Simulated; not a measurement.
## Electronic structure of C$_{4}$H$_{9}$BrGe in real space

The calculation's input:

```
crystal:
  periodic: [false, false, false]
  atoms:
    - {symbol: C, position_ang: [1.289522, -0.054925, -0.593299]}
    - {symbol: C, position_ang: [1.767557, -1.519340, -0.369478]}
    - {symbol: C, position_ang: [1.807059, -1.233946, 1.154125]}
    - {symbol: C, position_ang: [0.922697, 0.017614, 0.917753]}
    - {symbol: Br, position_ang: [-1.933503, -1.043201, -1.528356]}
    - {symbol: Ge, position_ang: [-0.075262, 0.334377, -1.954133]}
    - {symbol: H, position_ang: [-0.594201, 1.786542, -1.886655]}
    - {symbol: H, position_ang: [0.390044, -0.004306, -3.386408]}
    - {symbol: H, position_ang: [2.146170, 0.604386, -0.818286]}
    - {symbol: H, position_ang: [2.705743, -1.819193, -0.861373]}
    - {symbol: H, position_ang: [0.988274, -2.254355, -0.625841]}
    - {symbol: H, position_ang: [1.408780, -2.012809, 1.822625]}
    - {symbol: H, position_ang: [2.818724, -0.964577, 1.496496]}
    - {symbol: H, position_ang: [1.187295, 0.943096, 1.452116]}
    - {symbol: H, position_ang: [-0.142670, -0.196982, 1.097169]}
basis:
  gaussian:
    orbitals: def2-SVPD
hamiltonian:
  xc: pbe0
output:
  forces: true
  orbitals: {seedname: orbitals}
```

Command:

```sh
dft run input.yaml --threads 4 --pin off --max-ram 7830MiB --events-out events.jsonl --progress --plain --runs-dir runs
```

Geometry: B3LYP/def2-SVP.

All numbers below come from an electronic-structure code, isolated molecule in a Gaussian basis; Kohn-Sham density functional theory, functional PBE0.

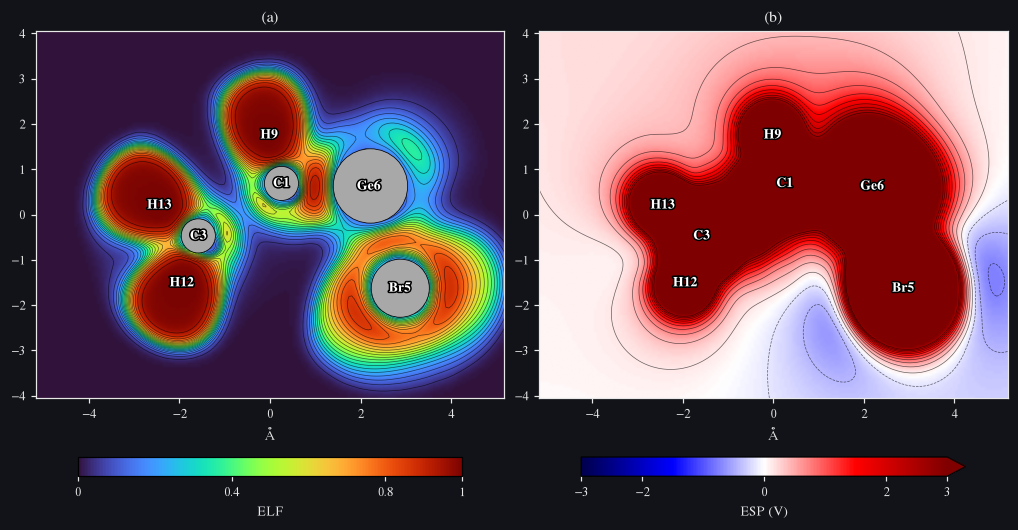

Figure 1. (a) electron localisation function; (b) electrostatic potential on the plane of atoms C1, Ge6 and Br5. Grey discs cover the atomic cores in the ELF map.

**Interpret the plot.**

The plane passes through C, Br, Ge and H nuclei.
C–Ge (1.97 Å): the ELF peaks at about 0.90 in the valence shell of C, 0.7 Å from its nucleus, and is about 0.75 at the midpoint.
Ge–Br (2.35 Å): the ELF peaks at about 0.80 in the valence shell of Br, 1.0 Å from its nucleus, and is about 0.75 at the midpoint.
C–H (1.10 Å): the ELF climbs to about 1 towards the hydrogen, as it does in any bond to H; a covalent bond by its length.
The ELF also peaks beside Br5, away from the bonds: lone-pair regions.
In this plane, outside the dense part of the molecule, the potential is most negative (−0.7 V) near Br5.

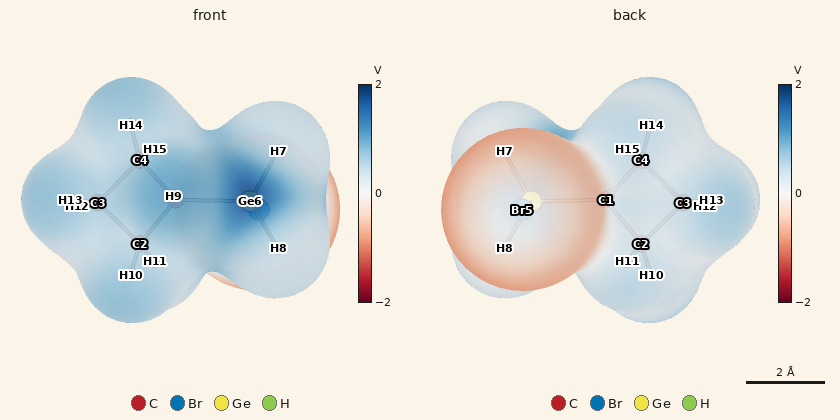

Figure 2. The electrostatic potential painted on the density surface at 0.002 e/bohr³, seen from the front and from behind; red is negative and blue positive.

**Which sites attract a positive test charge, and which a negative one?**

A positive charge is drawn to the negative regions and a negative charge to the positive ones. The most negative region (about −0.7 V) lies over Br5, the most positive (about +1.6 V) over Ge6.

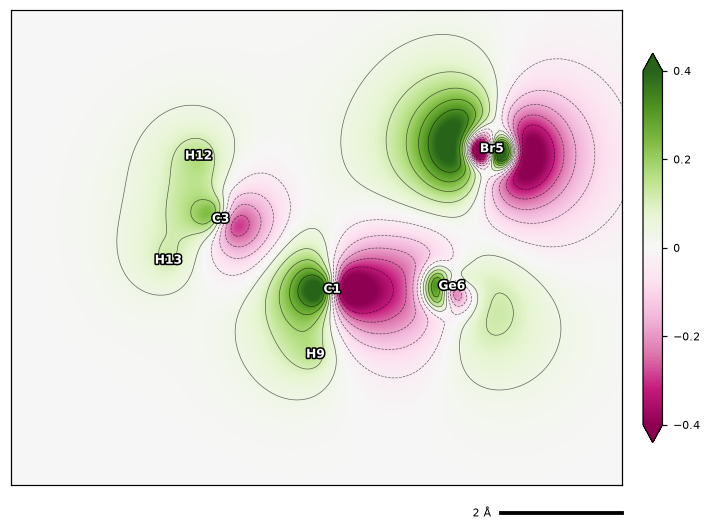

Figure 3. The HOMO on the plane of atoms H12, C3 and H13 (values in Å⁻³ᐟ²; the overall sign is arbitrary).

**What is the character of this orbital?**

Its weight (Hirshfeld) is mainly on Br5 (about 50 %), C1 (about 15 %) and Ge6 (about 15 %). Its energy is −7.85 eV.

Time and hardware: the run behind this (15 atoms in its input) took 7.8 s (wall time) on 4 threads of Arm Neoverse V2. The host was shared, so the time is rough. The program was a development build.
